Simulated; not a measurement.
**Single-point calculation of MgNH₂F (charge +1)**

MgNH₂F, charge +1, multiplicity 2, computed with HF/3-21G, UHF.

The geometry is that of the parent species in another charge or spin state. The geometry comes from this level: PBE0-D4/def2-TZVP.

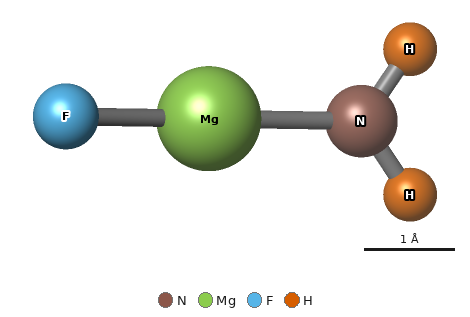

**Figure 1.** The structure as given in the input (ball-and-stick view, seen at a tilt). Sticks mark near contacts. Bond lengths as drawn: F–Mg 1.76 Å, H–N 1.01 Å and Mg–N 1.88 Å.

### Input file
```yaml
crystal:
  periodic: [false, false, false]
  atoms:
    - {symbol: N, position_ang: [-0.550500, 0.605900, -0.218900]}
    - {symbol: Mg, position_ang: [0.668100, -0.744500, 0.240100]}
    - {symbol: F, position_ang: [1.808300, -2.007900, 0.669400]}
    - {symbol: H, position_ang: [-0.549300, 1.554100, 0.125000]}
    - {symbol: H, position_ang: [-1.326800, 0.518800, -0.857000]}
basis:
  gaussian: {orbitals: 3-21G.json}
output: {orbitals: {seedname: orbitals}}
accuracy: high
total_charge: 1
magnetization: {spin_polarized: true, initial_magnetization: 1}
hamiltonian: {xc: hf}
```

Run on 1 thread of Arm Neoverse V2, 24 GiB of memory available, shared host.

Run as:
```bash
dft run in.yaml --threads 1 --pin off --max-ram 2610MiB --events-out events.jsonl --progress --plain --runs-dir runs
```

### Output
```
Functional definition: HF
  name "HF"
  exchange = exact_x
  correlation = 0
719 factors; integrals over basis functions are off by at most 5.0e-9 eV
mean field evaluation 1: about -9586.3051 eV, gradient 4.3e1 eV
mean field evaluation 2: about -9586.3193 eV, gradient 4.3e1 eV
mean field evaluation 4: about -9591.7648 eV, gradient 1.9e0 eV
mean field evaluation 8: about -9591.7836 eV, gradient 1.1e-1 eV
mean field evaluation 16: about -9587.1973 eV, gradient 1.3e0 eV
mean field -9591.78377785 eV, -352.4915522915 hartree, gradient 4.5e-8 eV, S^2 0.756948; 0 other end points of the search recorded, 0 dependent functions left out
reference -9591.78377785 eV, -352.4915522915 hartree; 15, 14 occupied and 20, 21 virtual orbitals, 719 factors
Total energy: -9591.78377785 eV, -352.4915522915 hartree
```

### Summary

```tsv
quantity	value
outcome	converged
total energy	−352.491552 hartree
basis functions	35
⟨S²⟩	0.757
SCF solution under orbital rotations	stable
HOMO (either spin)	−18.07 eV
LUMO (either spin)	−5.62 eV
peak memory	0.082 GiB
```

The run behind this (5 atoms in its input) took 0.28 s of wall time on one thread of Arm Neoverse V2. The machine was shared, and the program was a development build.
